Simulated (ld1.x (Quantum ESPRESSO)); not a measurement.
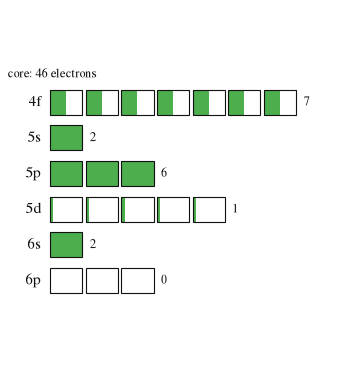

*The valence shells of the reference configuration: a box for each of the 2l + 1 orbitals, shaded by the share of the shell that is filled, with the electron count at the right.*

**Run report: Gd, pseudopotential generation (part 1 of 2)**

Gadolinium (Gd, Z = 64), core [Kr] 4d10, reference valence 4f7 5s2 5p6 5d1 6s2 6p0, valence charge 18. Computed at this level: PAW potential, PBE, scalar-relativistic, made with ld1.x (Quantum ESPRESSO) 7.5.

## Input file
```
 &input
   title='Gd', zed=64., rel=1, dft='PBE', iswitch=3,
   config='[Xe] 4f7 5d1 6s2 6p0',
   nld=4, rlderiv=2.85, eminld=-6.0, emaxld=5.0, deld=0.02
 /
 &inputp
   pseudotype=3, lpaw=.true., tm=.true., lloc=-1, rcloc=1.25,
   nlcc=.true., new_core_ps=.true., rcore=1.15,
   which_augfun='PSQ', rmatch_augfun_nc=.true.,
   file_pseudopw='Gd.UPF', file_wfcaegen='ae.wfc', file_wfcncgen='nc.wfc', file_beta='beta', file_chi='chi', file_wfcusgen='us.wfc'
 /
8
5S  1  0   2.00   0.00  1.70  2.20  0.0
6S  2  0   2.00   0.00  1.70  2.20  0.0
5P  2  1   6.00   0.00  2.45  2.60  0.0
6P  3  1   0.00   0.00  2.45  2.60  0.0
5D  3  2   1.00   0.00  1.50  2.00  0.0
5D  3  2   0.00   0.50  1.50  2.00  0.0
4F  4  3   7.00   0.00  0.85  1.15  0.0
4F  4  3   0.00   0.95  0.85  1.15  0.0
 &test
   configts(1)='4f7 5s2 5p6 5d1 6s2 6p0'
 /
```

## Input of the test run
```
 &input
   title='Gd', zed=64., rel=1, dft='PBE', iswitch=2,
   config='[Xe] 4f7 5d1 6s2 6p0'
 /
 &test
   file_pseudo='Gd.UPF', nconf=8,
   configts(1)='4f7 5s2 5p6 5d1 6s2 6p0',
   configts(2)='4f7 5s2 5p6 5d1 6s1 6p0',
   configts(3)='4f7 5s2 5p6 5d1 6s0 6p0',
   configts(4)='4f7 5s2 5p6 5d0 6s0 6p0',
   configts(5)='4f8 5s2 5p6 5d0 6s2 6p0',
   configts(6)='4f6 5s2 5p6 5d0 6s0 6p0',
   configts(7)='4f7 5s2 5p6 5d1 6s1 6p1',
   configts(8)='4f7 5s2 5p6 5d2 6s1 6p0'
 /
```

Hardware: 1 CPU thread, shared host.

Run as:
```bash
ld1.x < Gd.in > Gd.out
```

## Output
```
     Program LD1 v.7.5
     --------------------------- All-electron run ----------------------------

     Gd
     scalar relativistic calculation

     atomic number is 64.00
     dft =PBE   lsd =0 sic =0 latt =0  beta=0.20 tr2=1.0E-14
     Exchange-correlation= PBE
                           (   1   4   3   4   0   0   0)
     mesh =1263 r(mesh) = 101.10069 a.u. xmin = -7.00 dx = 0.01250
     1 Ry =  13.60569312 eV, c = 137.03599908

     n l     nl                  e(Ry)          e(Ha)          e(eV)
     1 0     1S 1( 2.00)     -3682.6465     -1841.3232    -50104.9578
     2 0     2S 1( 2.00)      -608.0523      -304.0261     -8272.9725
     2 1     2P 1( 6.00)      -541.0631      -270.5315     -7361.5380
     3 0     3S 1( 2.00)      -134.8010       -67.4005     -1834.0609
     3 1     3P 1( 6.00)      -114.0520       -57.0260     -1551.7563
     4 0     4S 1( 2.00)       -27.1531       -13.5766      -369.4372
     4 1     4P 1( 6.00)       -20.3145       -10.1572      -276.3922
     3 2     3D 1(10.00)       -86.6770       -43.3385     -1179.3013
     5 0     5S 1( 2.00)        -3.6558        -1.8279       -49.7402
     5 1     5P 1( 6.00)        -2.0039        -1.0019       -27.2641
     4 2     4D 1(10.00)       -10.8571        -5.4285      -147.7178
     4 3     4F 1( 7.00)        -0.6392        -0.3196        -8.6969
     5 2     5D 1( 1.00)        -0.1862        -0.0931        -2.5327
     6 0     6S 1( 2.00)        -0.3032        -0.1516        -4.1258
     6 1     6P 1( 0.00)        -0.0980        -0.0490        -1.3329

     final scf error:  4.0E-15 reached in  34 iterations

     Etot =  -22542.247590 Ry,  -11271.123795 Ha, -306702.903007 eV

     Ekin =   24207.990307 Ry,   12103.995153 Ha,  329366.487240 eV
     Encl =  -54990.239645 Ry,  -27495.119823 Ha, -748180.325376 eV
     Eh   =    8737.032733 Ry,    4368.516366 Ha,  118873.386168 eV
     Exc  =    -497.030984 Ry,    -248.515492 Ha,   -6762.451039 eV

     normalization and overlap integrals

     s(1S/1S) =  1.000000  <r> =   0.0219  <r2> =    0.0007  r(max) =   0.0140
     s(2S/2S) =  1.000000  <r> =   0.0933  <r2> =    0.0103  r(max) =   0.0794
     s(2P/2P) =  1.000000  <r> =   0.0824  <r2> =    0.0083  r(max) =   0.0642
     s(3S/3S) =  1.000000  <r> =   0.2444  <r2> =    0.0682  r(max) =   0.2239
     s(3P/3P) =  1.000000  <r> =   0.2430  <r2> =    0.0684  r(max) =   0.2212
     s(4S/4S) =  1.000000  <r> =   0.5528  <r2> =    0.3448  r(max) =   0.5174
     s(4P/4P) =  1.000000  <r> =   0.5851  <r2> =    0.3893  r(max) =   0.5372
     s(3D/3D) =  1.000000  <r> =   0.2212  <r2> =    0.0575  r(max) =   0.1811
     s(5S/5S) =  1.000000  <r> =   1.3324  <r2> =    1.9970  r(max) =   1.1956
     s(5P/5P) =  1.000000  <r> =   1.5609  <r2> =    2.7695  r(max) =   1.3547
     s(4D/4D) =  1.000000  <r> =   0.6359  <r2> =    0.4690  r(max) =   0.5577
     s(4F/4F) =  1.000000  <r> =   0.8661  <r2> =    0.9898  r(max) =   0.5647
     s(5D/5D) =  1.000000  <r> =   2.8481  <r2> =   10.0759  r(max) =   1.9467
     s(6S/6S) =  1.000000  <r> =   3.9903  <r2> =   18.1072  r(max) =   3.3741
     s(6P/6P) =  1.000000  <r> =   5.6409  <r2> =   36.7719  r(max) =   4.5545

     ------------------------ End of All-electron run ------------------------

     --------------------- Generating PAW atomic setup --------------------

      Generating local potential from pseudized AE potential:
      Matching radius rcloc =   1.2500

      Local pseudo, rcloc= 1.241 Estimated cut-off energy=    16.06 Ry

      Computing core charge for nlcc:

       r > 1.15 : true rho core
      Core charge pseudized with two Bessel functions
      Integrated core pseudo-charge :  12.08
      Wfc-us  5S rcutus= 2.206  Estimated cut-off energy=    11.45 Ry
      Wfc-us  6S rcutus= 2.206  Estimated cut-off energy=    23.12 Ry
      Wfc-us  5P rcutus= 2.628  Estimated cut-off energy=    12.51 Ry
      Wfc-us  6P rcutus= 2.628  Estimated cut-off energy=    23.33 Ry
      Wfc-us  5D rcutus= 1.996  Estimated cut-off energy=    27.87 Ry
      Wfc-us  5D rcutus= 1.996  Estimated cut-off energy=    29.27 Ry
      Wfc-us  4F rcutus= 1.152  Estimated cut-off energy=   119.12 Ry
      Wfc-us  4F rcutus= 1.152  Estimated cut-off energy=   140.60 Ry

     Required augmentation: PSQ   radius:    2.600000

     Q pseudized with Bessel functions
     Expected ecutrho=     770.6243 due to l1=  3   l2=  3

     Estimated PAW energy = -682.964334 Ryd

     The PAW screened D coefficients
    13.99918     7.77295     0.00000     0.00000     0.00000     0.00000
     0.00000     0.00000
     7.77295     4.10837     0.00000     0.00000     0.00000     0.00000
     0.00000     0.00000
     0.00000     0.00000     0.96590     1.67191     0.00000     0.00000
     0.00000     0.00000
     0.00000     0.00000     1.67191     1.19889     0.00000     0.00000
     0.00000     0.00000
     0.00000     0.00000     0.00000     0.00000     0.45185     0.44543
     0.00000     0.00000
     0.00000     0.00000     0.00000     0.00000     0.44543     0.44146
     0.00000     0.00000
     0.00000     0.00000     0.00000     0.00000     0.00000     0.00000
    -3.56795    -1.92010
     0.00000     0.00000     0.00000     0.00000     0.00000     0.00000
    -1.92010    -1.00943

     The PAW descreened D coefficients (US)
     2.40478     0.77167     0.00000     0.00000     0.00000     0.00000
     0.00000     0.00000
     0.77167    -0.45875     0.00000     0.00000     0.00000     0.00000
     0.00000     0.00000
     0.00000     0.00000     4.92564     3.25672     0.00000     0.00000
     0.00000     0.00000
     0.00000     0.00000     3.25672    -1.72475     0.00000     0.00000
     0.00000     0.00000
     0.00000     0.00000     0.00000     0.00000     0.42113     0.40371
     0.00000     0.00000
     0.00000     0.00000     0.00000     0.00000     0.40371     0.38767
     0.00000     0.00000
     0.00000     0.00000     0.00000     0.00000     0.00000     0.00000
     8.66029     5.85368
     0.00000     0.00000     0.00000     0.00000     0.00000     0.00000
     5.85368     3.95341

     ------------------- End of pseudopotential generation -------------------

     --------------------------- All-electron run ----------------------------

     Gd
     scalar relativistic calculation

     atomic number is 64.00
     dft = SLA  PW   PBX  PBC   lsd =0 sic =0 latt =0  beta=0.20 tr2=1.0E-14
     Exchange-correlation=  SLA  PW   PBX  PBC
                           (   1   4   3   4   0   0   0)
     mesh =1263 r(mesh) = 101.10069 a.u. xmin = -7.00 dx = 0.01250
     1 Ry =  13.60569312 eV, c = 137.03599908

     n l     nl                  e(Ry)          e(Ha)          e(eV)
     1 0     1S 1( 2.00)     -3682.6465     -1841.3232    -50104.9578
     2 0     2S 1( 2.00)      -608.0523      -304.0261     -8272.9725
     2 1     2P 1( 6.00)      -541.0631      -270.5315     -7361.5380
     3 0     3S 1( 2.00)      -134.8010       -67.4005     -1834.0609
     3 1     3P 1( 6.00)      -114.0520       -57.0260     -1551.7563
     4 0     4S 1( 2.00)       -27.1531       -13.5766      -369.4372
     4 1     4P 1( 6.00)       -20.3145       -10.1572      -276.3922
     3 2     3D 1(10.00)       -86.6770       -43.3385     -1179.3013
     5 0     5S 1( 2.00)        -3.6558        -1.8279       -49.7402
     5 1     5P 1( 6.00)        -2.0039        -1.0019       -27.2641
     4 2     4D 1(10.00)       -10.8571        -5.4285      -147.7178
     4 3     4F 1( 7.00)        -0.6392        -0.3196        -8.6969
     5 2     5D 1( 1.00)        -0.1862        -0.0931        -2.5327
     6 0     6S 1( 2.00)        -0.3032        -0.1516        -4.1258
     6 1     6P 1( 0.00)        -0.0980        -0.0490        -1.3329

     final scf error:  4.0E-15 reached in  34 iterations

     Etot =  -22542.247590 Ry,  -11271.123795 Ha, -306702.903007 eV

     Ekin =   24207.990307 Ry,   12103.995153 Ha,  329366.487240 eV
     Encl =  -54990.239645 Ry,  -27495.119823 Ha, -748180.325376 eV
     Eh   =    8737.032733 Ry,    4368.516366 Ha,  118873.386168 eV
     Exc  =    -497.030984 Ry,    -248.515492 Ha,   -6762.451039 eV

     normalization and overlap integrals

     s(1S/1S) =  1.000000  <r> =   0.0219  <r2> =    0.0007  r(max) =   0.0140
     s(2S/2S) =  1.000000  <r> =   0.0933  <r2> =    0.0103  r(max) =   0.0794
     s(2P/2P) =  1.000000  <r> =   0.0824  <r2> =    0.0083  r(max) =   0.0642
     s(3S/3S) =  1.000000  <r> =   0.2444  <r2> =    0.0682  r(max) =   0.2239
     s(3P/3P) =  1.000000  <r> =   0.2430  <r2> =    0.0684  r(max) =   0.2212
     s(4S/4S) =  1.000000  <r> =   0.5528  <r2> =    0.3448  r(max) =   0.5174
     s(4P/4P) =  1.000000  <r> =   0.5851  <r2> =    0.3893  r(max) =   0.5372
     s(3D/3D) =  1.000000  <r> =   0.2212  <r2> =    0.0575  r(max) =   0.1811
     s(5S/5S) =  1.000000  <r> =   1.3324  <r2> =    1.9970  r(max) =   1.1956
     s(5P/5P) =  1.000000  <r> =   1.5609  <r2> =    2.7695  r(max) =   1.3547
     s(4D/4D) =  1.000000  <r> =   0.6359  <r2> =    0.4690  r(max) =   0.5577
     s(4F/4F) =  1.000000  <r> =   0.8661  <r2> =    0.9898  r(max) =   0.5647
     s(5D/5D) =  1.000000  <r> =   2.8481  <r2> =   10.0759  r(max) =   1.9467
     s(6S/6S) =  1.000000  <r> =   3.9903  <r2> =   18.1072  r(max) =   3.3741
     s(6P/6P) =  1.000000  <r> =   5.6409  <r2> =   36.7719  r(max) =   4.5545

     ------------------------ End of All-electron run ------------------------

     Computing logarithmic derivative in   2.85019
     Computing logarithmic derivative in   2.85019
     Computing the partial wave expansion
     R is outside the sphere for l=    0 j= 0.00
     R is outside the sphere for l=    0 j= 0.00
     R is outside the sphere for l=    1 j= 0.00
     R is outside the sphere for l=    1 j= 0.00
     R is outside the sphere for l=    2 j= 0.00
     R is outside the sphere for l=    2 j= 0.00
     R is outside the sphere for l=    3 j= 0.00
     R is outside the sphere for l=    3 j= 0.00

     ---------------------- Testing the pseudopotential ----------------------

     Gd
     scalar relativistic calculation

     atomic number is 64.00   valence charge is 18.00
     dft = SLA  PW   PBX  PBC   lsd =0 sic =0 latt =0  beta=0.20 tr2=1.0E-14
     mesh =1263 r(mesh) = 101.10069 xmin = -7.00 dx = 0.01250

     n l     nl             e AE (Ry)        e PS (Ry)    De AE-PS (Ry)
     4 3     4F   1( 7.00)       -0.63921       -0.63914       -0.00007
     1 0     5S   1( 2.00)       -3.65584       -3.65583       -0.00001
     2 1     5P   1( 6.00)       -2.00387       -2.00386       -0.00001
     3 2     5D   1( 1.00)       -0.18615       -0.18615       -0.00001
     2 0     6S   1( 2.00)       -0.30324       -0.30323       -0.00000
     3 1     6P   1( 0.00)       -0.09796       -0.09796        0.00000

     eps = 9.4E-15  iter =  9

     Etot =  -22542.247590 Ry,  -11271.123795 Ha, -306702.903007 eV
     Etotps =  -682.964320 Ry,    -341.482160 Ha,   -9292.202954 eV

     Ekin =     422.635787 Ry,     211.317894 Ha,    5750.252825 eV
     Encl =    -811.990420 Ry,    -405.995210 Ha,  -11047.692469 eV
     Ehrt =     203.421482 Ry,     101.710741 Ha,    2767.690261 eV
     Ecxc =    -497.031170 Ry,    -248.515585 Ha,   -6762.453570 eV
     (Ecc =     -29.461844 Ry,     -14.730922 Ha,    -400.848802 eV)

     ---------------------- End of pseudopotential test ----------------------
```

## Output of the test run (extracts)
```
     ---------------------- Testing the pseudopotential ----------------------

     Gd
     scalar relativistic calculation

     atomic number is 64.00   valence charge is 18.00
     dft =SLA  PW   PBX  PBC   lsd =0 sic =0 latt =0  beta=0.20 tr2=1.0E-14
     mesh =1263 r(mesh) = 101.10069 xmin = -7.00 dx = 0.01250

     n l     nl             e AE (Ry)        e PS (Ry)    De AE-PS (Ry)
     4 3     4F   1( 7.00)       -0.63921       -0.63914       -0.00007
     1 0     5S   1( 2.00)       -3.65584       -3.65583       -0.00001
     2 1     5P   1( 6.00)       -2.00387       -2.00386       -0.00001
     3 2     5D   1( 1.00)       -0.18615       -0.18615       -0.00001
     2 0     6S   1( 2.00)       -0.30324       -0.30323       -0.00000
     3 1     6P   1( 0.00)       -0.09796       -0.09796        0.00000

     eps = 9.7E-15  iter =  9

     Etot =  -22542.247590 Ry,  -11271.123795 Ha, -306702.903008 eV
     Etotps =  -682.964320 Ry,    -341.482160 Ha,   -9292.202955 eV

     Ekin =     422.635787 Ry,     211.317893 Ha,    5750.252821 eV
     Encl =    -811.990419 Ry,    -405.995210 Ha,  -11047.692466 eV
     Ehrt =     203.421482 Ry,     101.710741 Ha,    2767.690261 eV
     Ecxc =    -497.031170 Ry,    -248.515585 Ha,   -6762.453570 eV
     (Ecc =     -29.461844 Ry,     -14.730922 Ha,    -400.848802 eV)

     ---------------------- End of pseudopotential test ----------------------

     ---------------------- Testing the pseudopotential ----------------------

     Gd
     scalar relativistic calculation

     atomic number is 64.00   valence charge is 18.00
     dft =SLA  PW   PBX  PBC   lsd =0 sic =0 latt =0  beta=0.20 tr2=1.0E-14
     mesh =1263 r(mesh) = 101.10069 xmin = -7.00 dx = 0.01250

     n l     nl             e AE (Ry)        e PS (Ry)    De AE-PS (Ry)
     4 3     4F   1( 7.00)       -1.10470       -1.10456       -0.00014
     1 0     5S   1( 2.00)       -4.12176       -4.12203        0.00027
     2 1     5P   1( 6.00)       -2.46922       -2.46943        0.00021
     3 2     5D   1( 1.00)       -0.61762       -0.61769        0.00006
     2 0     6S   1( 1.00)       -0.68174       -0.68175        0.00001
     3 1     6P   1( 0.00)       -0.42135       -0.42199        0.00064

     eps = 2.4E-15  iter = 22

     Etot =  -22541.759205 Ry,  -11270.879602 Ha, -306696.258189 eV
     Etotps =  -682.475774 Ry,    -341.237887 Ha,   -9285.555950 eV
     dEtot_ae =       0.488385 Ry
     dEtot_ps =       0.488546 Ry,   Delta E=      -0.000161 Ry

     Ekin =     422.157644 Ry,     211.078822 Ha,    5743.747355 eV
     Encl =    -803.247492 Ry,    -401.623746 Ha,  -10928.738882 eV
     Ehrt =     195.351576 Ry,      97.675788 Ha,    2657.893594 eV
     Ecxc =    -496.737502 Ry,    -248.368751 Ha,   -6758.458017 eV
     (Ecc =     -29.461844 Ry,     -14.730922 Ha,    -400.848802 eV)

     ---------------------- End of pseudopotential test ----------------------

     ---------------------- Testing the pseudopotential ----------------------

     Gd
     scalar relativistic calculation

     atomic number is 64.00   valence charge is 18.00
     dft =SLA  PW   PBX  PBC   lsd =0 sic =0 latt =0  beta=0.20 tr2=1.0E-14
     mesh =1263 r(mesh) = 101.10069 xmin = -7.00 dx = 0.01250

     n l     nl             e AE (Ry)        e PS (Ry)    De AE-PS (Ry)
     4 3     4F   1( 7.00)       -1.65115       -1.65432        0.00318
     1 0     5S   1( 2.00)       -4.66838       -4.67120        0.00282
     2 1     5P   1( 6.00)       -3.01217       -3.01426        0.00209
     3 2     5D   1( 1.00)       -1.11556       -1.11652        0.00096
     2 0     6S   1( 0.00)       -1.10492       -1.10513        0.00021
     3 1     6P   1( 0.00)       -0.78877       -0.79422        0.00545  !

     eps = 7.9E-15  iter = 18

     Etot =  -22540.869868 Ry,  -11270.434934 Ha, -306684.158152 eV
     Etotps =  -681.586120 Ry,    -340.793060 Ha,   -9273.451584 eV
     dEtot_ae =       1.377721 Ry
     dEtot_ps =       1.378200 Ry,   Delta E=      -0.000479 Ry

     Ekin =     421.086322 Ry,     210.543161 Ha,    5729.171278 eV
     Encl =    -792.594248 Ry,    -396.297124 Ha,  -10783.794106 eV
     Ehrt =     186.338114 Ry,      93.169057 Ha,    2535.259197 eV
     Ecxc =    -496.416308 Ry,    -248.208154 Ha,   -6754.087954 eV
     (Ecc =     -29.461844 Ry,     -14.730922 Ha,    -400.848802 eV)

     ---------------------- End of pseudopotential test ----------------------

     ---------------------- Testing the pseudopotential ----------------------

     Gd
     scalar relativistic calculation

     atomic number is 64.00   valence charge is 18.00
     dft =SLA  PW   PBX  PBC   lsd =0 sic =0 latt =0  beta=0.20 tr2=1.0E-14
     mesh =1263 r(mesh) = 101.10069 xmin = -7.00 dx = 0.01250

     n l     nl             e AE (Ry)        e PS (Ry)    De AE-PS (Ry)
     4 3     4F   1( 7.00)       -2.47659       -2.50967        0.03308  !
     1 0     5S   1( 2.00)       -5.48891       -5.51508        0.02617  !
     2 1     5P   1( 6.00)       -3.81042       -3.82993        0.01950  !
     3 2     5D   1( 0.00)       -1.81445       -1.82653        0.01208  !
     2 0     6S   1( 0.00)       -1.65594       -1.65995        0.00401
     3 1     6P   1( 0.00)       -1.26012       -1.31574        0.05562  !

     eps = 6.0E-15  iter = 36

     Etot =  -22539.411998 Ry,  -11269.705999 Ha, -306664.322822 eV
     Etotps =  -680.122364 Ry,    -340.061182 Ha,   -9253.536164 eV
     dEtot_ae =       2.835591 Ry
     dEtot_ps =       2.841957 Ry,   Delta E=      -0.006365 Ry

     Ekin =     418.608989 Ry,     209.304494 Ha,    5695.465436 eV
     Encl =    -776.221511 Ry,    -388.110756 Ha,  -10561.031676 eV
     Ehrt =     173.195297 Ry,      86.597648 Ha,    2356.442056 eV
     Ecxc =    -495.705138 Ry,    -247.852569 Ha,   -6744.411981 eV
     (Ecc =     -29.461844 Ry,     -14.730922 Ha,    -400.848802 eV)

     ---------------------- End of pseudopotential test ----------------------
```

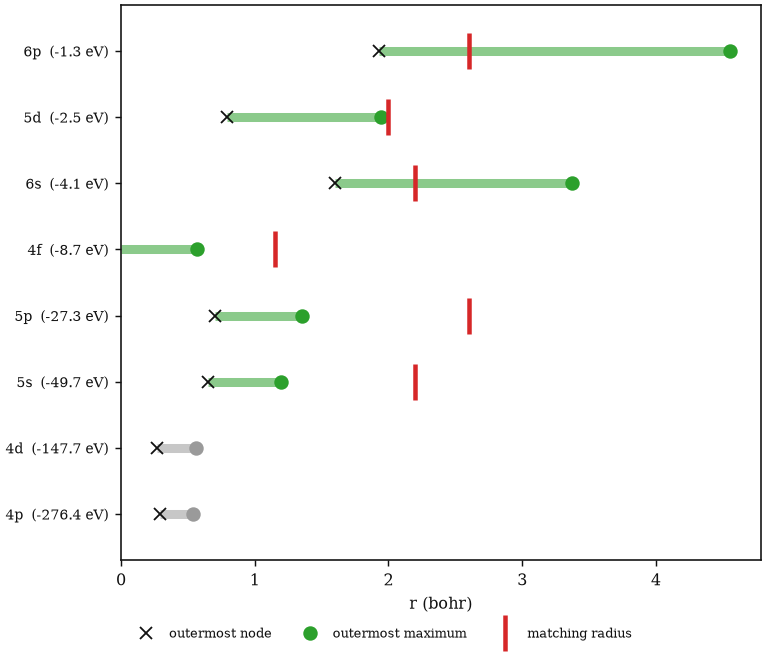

*Outer shells of the all-electron reference atom: each bar runs from the outermost node (or the nucleus) to the outermost maximum of u(r); the tick is the radius chosen for the pseudo-wave. Shells without a tick have no pseudo-wave of their own. Levels, nodes and maxima are from ld1.x, scalar-relativistic.*

- Radii against the shells: 5s: 2.20 bohr, outside the maximum; 5p: 2.60 bohr, outside the maximum; 4f: 1.15 bohr, outside the maximum; 6s: 2.20 bohr, between node and maximum; 5d: 2.00 bohr, outside the maximum; 6p: 2.60 bohr, between node and maximum.

(Continued in part 2.) Outcome of the run: generated, but the overlap operator is not positive, so unusable.

Time and hardware: the run behind this needed 4.7 s of wall time on one thread (processor not recorded).
